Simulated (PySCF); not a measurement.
**[At2]−: structure and properties**

Method: B3LYP, At def2-SVP with ECP60; scalar-relativistic core potentials, no spin–orbit coupling; program: PySCF 2.14.0.

## Step 1: The system as given

2 atoms, charge -1, spin multiplicity 2.

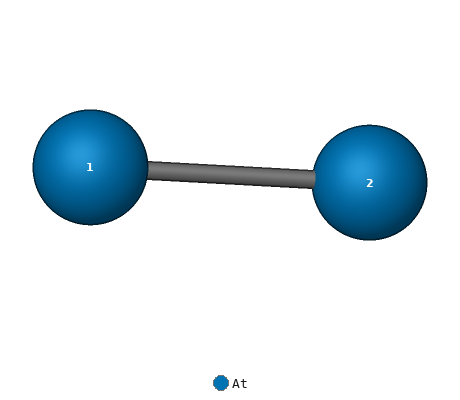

As it starts; astatine blue; atoms are numbered from 1 in the order of the file.

Geometry (Å):

```xyz
2
At2
At    0.0000    0.0000    1.5000
At    0.0000    0.0000   -1.5000
```

## Step 2: SCF at the start, doublet

The input, run.py (the lines that set the calculation):

```python
mol = gto.M(atom='''
At     0.00000     0.00000     1.50000
At     0.00000     0.00000    -1.50000''',
    basis={'At': 'def2-SVP'},
    ecp={'At': 'def2-SVP'},
    charge=-1, spin=1)
mf = dft.UKS(mol, xc='B3LYP')
mf.grids.atom_grid = (50, 194)
mf = mf.density_fit()  # fitting sets: At def2-universal-JKFIT
mf.conv_tol = 1e-08; mf.max_cycle = 55
mf.kernel(dm0)  # dm0: free metal ions and neutral atoms
```

Run with:

```bash
OMP_NUM_THREADS=2 python run.py
```

**Question.** How long does this run take on 2 threads of Arm Neoverse V2, shared host, and how much memory does it need?

About 2.9 s, with a peak of 0.3 GiB.
